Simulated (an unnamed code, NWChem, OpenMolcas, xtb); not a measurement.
**Ligand exchange: MgHF + C3H9N → MgH(NH2) + C3H7F**

Species: MgHF `[F][MgH]`, singlet; C3H9N (propylamine) `CCCN`, singlet; MgH(NH2), singlet; C3H7F (1-fluoropropane) `CCCF`, singlet. The partners trade F for NH2: Mg–F and C–NH2 bonds give way to Mg–NH2 and C–F.

Shapes, held fixed at every level: PBE0-D4/def2-TZVP. Flexible molecules stand in one conformer, not always the lowest. Programs: unnamed code, NWChem 7.3.0, OpenMolcas 26.06, xtb 6.7.1. A level may come from different programs for different species; with the same settings they agree closely. Electronic energies: no zero-point or thermal term.

```
                             level            kind  ΔE (kJ/mol)
                          GFN2-xTB  semi-empirical       +244.2
                         HF/STO-3G    Hartree–Fock        +30.3
                          HF/3-21G    Hartree–Fock        +86.2
                       HF/def2-SVP    Hartree–Fock       +129.1
B3LYP/6-31G* (Cartesian functions)   global hybrid       +134.6
                     PBE0/def2-SVP   global hybrid       +131.5
```

PBE0/def2-SVP gives ΔE = +131.5 kJ/mol; the levels span +30.3 to +244.2. GFN2-xTB strays far from the other rows. The median of the levels is +130.3. No measured value is set beside it here. Rows in sets without polarisation functions are far from converged.

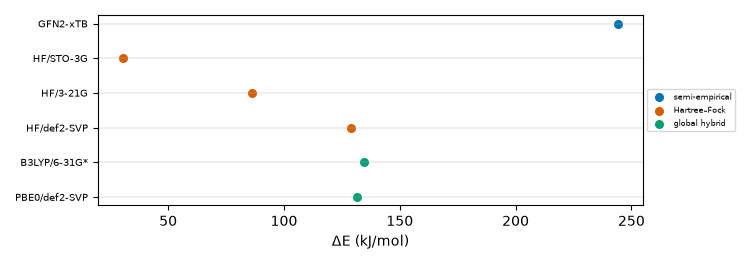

The values of the table, level by level.

Run times: PBE0-D4/def2-TZVP vibrational analysis in the unnamed code (2 runs, 3 to 5 atoms), 5.5 to 17 s each on 2 threads. Some hosts were shared, so the times are rough. The unnamed code was a development build.
